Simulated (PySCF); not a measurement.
## Electronic structure of C$_{6}$H$_{12}$FNSi$_{2}$ in real space

```yaml
atoms:
  - { symbol: C, position_ang: [3.6380, -0.4444, -0.9853] }
  - { symbol: C, position_ang: [2.3225, -0.3717, -0.9376] }
  - { symbol: C, position_ang: [1.5585, 0.8910, -0.6600] }
  - { symbol: C, position_ang: [0.6631, 0.7066, 0.4958] }
  - { symbol: C, position_ang: [0.1199, 1.0835, 1.6149] }
  - { symbol: F, position_ang: [0.0100, 2.0075, 2.5628] }
  - { symbol: C, position_ang: [-0.3820, -0.2137, 1.1238] }
  - { symbol: N, position_ang: [-1.6833, -0.3519, 0.5401] }
  - { symbol: Si, position_ang: [-2.7668, 1.0004, 0.6754] }
  - { symbol: Si, position_ang: [-1.8618, -1.6921, -0.5521] }
  - { symbol: H, position_ang: [4.1503, -1.3691, -1.1878] }
  - { symbol: H, position_ang: [4.2615, 0.4213, -0.8298] }
  - { symbol: H, position_ang: [1.7080, -1.2493, -1.0901] }
  - { symbol: H, position_ang: [0.9387, 1.1267, -1.5336] }
  - { symbol: H, position_ang: [2.2394, 1.7266, -0.4811] }
  - { symbol: H, position_ang: [-0.0486, -1.1366, 1.5967] }
  - { symbol: H, position_ang: [-2.3180, 2.1293, -0.1528] }
  - { symbol: H, position_ang: [-4.0631, 0.5238, 0.2114] }
  - { symbol: H, position_ang: [-2.7975, 1.3932, 2.0825] }
  - { symbol: H, position_ang: [-1.2134, -2.8422, 0.0836] }
  - { symbol: H, position_ang: [-3.2906, -1.8996, -0.7430] }
  - { symbol: H, position_ang: [-1.1953, -1.4196, -1.8346] }
```

Geometry: GFN2-xTB.

Level of theory: PBE0/pcSseg-1, SCF density, gas phase, non-relativistic (PySCF).

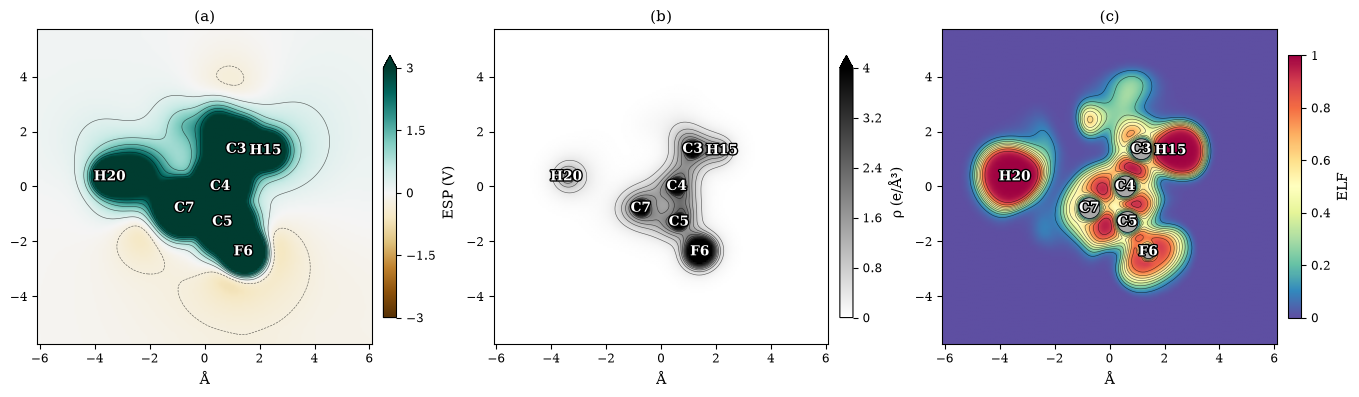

Figure 1. (a) molecular electrostatic potential; (b) total electron density; (c) electron localisation function on the plane of atoms C3, C4 and C7. Grey discs cover the atomic cores in the ELF map.

**What do the fields say about this system?**

- The plane passes through C, F and H nuclei.
- C–C (1.30 Å): ρ at the midpoint is about 2.2 e/Å³; the ELF peaks at about 0.85 between the atoms (a short, multiple covalent bond).
- C–F (1.33 Å): ρ at the midpoint is about 2.3 e/Å³; the ELF peaks at about 0.85 between the atoms: a shared but strongly polarised pair.
- C–H (1.09 Å): the density is about 2 e/Å³ at the midpoint; the ELF climbs to about 1 towards the hydrogen, as it does in any bond to H: an ordinary covalent bond to hydrogen.
- C–C (1.47 Å): the density is about 1.7 e/Å³ at the midpoint; the ELF peaks at about 0.95 between the atoms (a covalent bond).
- The ELF also peaks beside F6, away from the bonds: lone-pair regions.
- In this plane, outside the dense part of the molecule, the potential is most negative (−0.7 V) near F6.

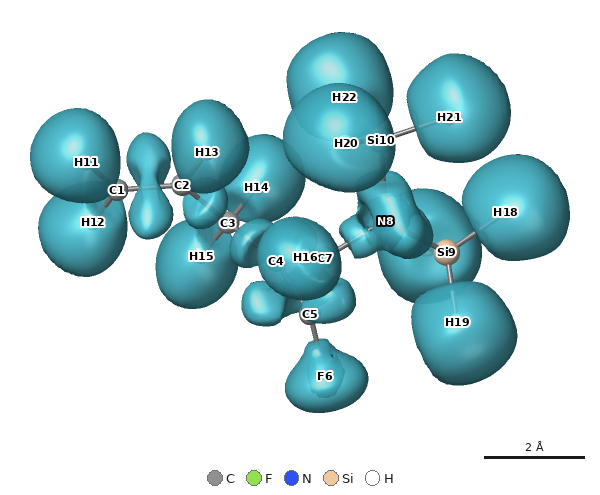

Figure 2. Isosurface of the electron localisation function at 0.75 (cyan), seen at a tilt. Core shells and regions of very low density are left out.

**Identify the bonds, lone pairs and shells in this picture.**

The ELF exceeds this value in six regions between bonded C–C atoms (shared pairs), twelve regions around hydrogen nuclei, one region on F in which the atom's valence shell and bonds are merged and one region on N in which the atom's valence shell and bonds are merged.

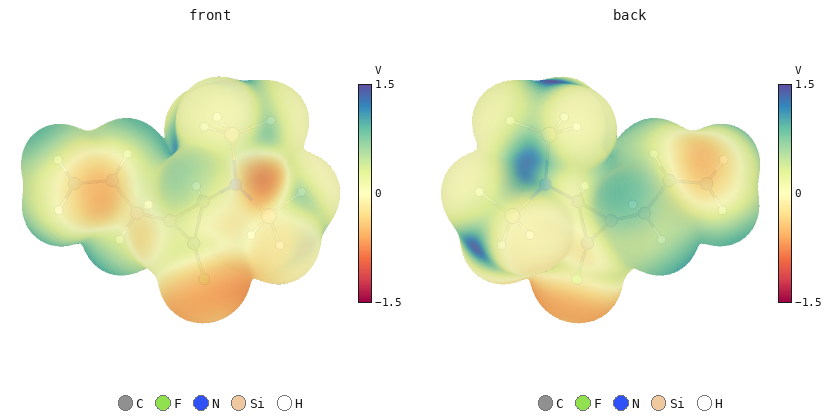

Figure 3. The molecular electrostatic potential painted on the density surface at 0.002 e/bohr³, seen from the front and from behind; red is negative and blue positive.

**Where is the surface potential most negative and most positive?**

The most negative region (about −0.7 V) lies over F6 and N8, the most positive (about +1.4 V) over Si9 and Si10.

**What dipole moment does the calculation give?**

Its dipole moment is 1.66 D.

Timing: the PBE0/pcSseg-1 NMR shielding run behind this (22 atoms in its input) took 2.2 min (wall time) on one thread of Arm Neoverse N1, with a peak memory of 1.1 GiB. The host was shared with other jobs.
